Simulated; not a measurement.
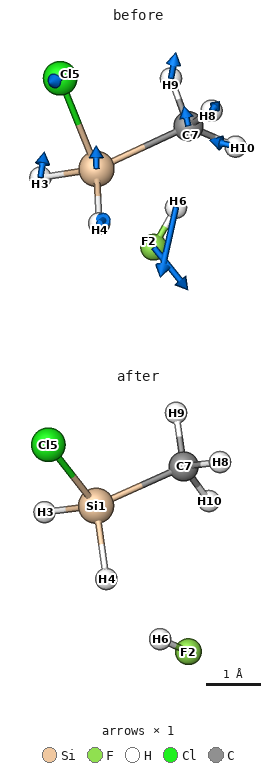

The structure of CH6ClFSi (started from a transition state, displaced along its imaginary mode) before (top) and after (bottom) a relaxation, at one scale. The blue arrows give the displacements, at their true length.

The picture is a ball-and-stick view, seen at a tilt.

Theory: RKS PBE0-D4/def2-TZVP. Set-up: force threshold 0.005 eV/Å; at most 200 steps.

**Describe what moved and what it gained.**

Over 67 accepted moves (80 points after the start) the energy falls by 141.4 kJ/mol. The largest force component goes from 8.4 to 0.0045 eV/Å. The line search rejected the trial steps at points 10, 13, 20, 23, 28, 34, 36, 41 and more of the run, counted from 0. H6 moves most after the best rigid fit: 1.46 Å. Largest moves by element: H 1.46 Å, F 1.03 Å, Cl 0.48 Å, Si 0.45 Å, C 0.39 Å. Near-neighbour distances that change, for instance: H6–C7 1.598 → 3.235 Å, Si1–F2 2.104 → 3.384 Å, Si1–H6 1.927 → 2.768 Å, Si1–C7 1.956 → 1.851 Å. Bond angles that change, for instance: Si1–C7–H10 133.6° → 109.5°, Cl5–Si1–C7 95.2° → 110.9°, H3–Si1–H4 118.0° → 108.2°. The run took of the order of 8 core-minutes on a shared host.

Hardware used: 3 threads of Intel Xeon at 2.3 GHz. The machine was shared with other jobs. The program was a development build.
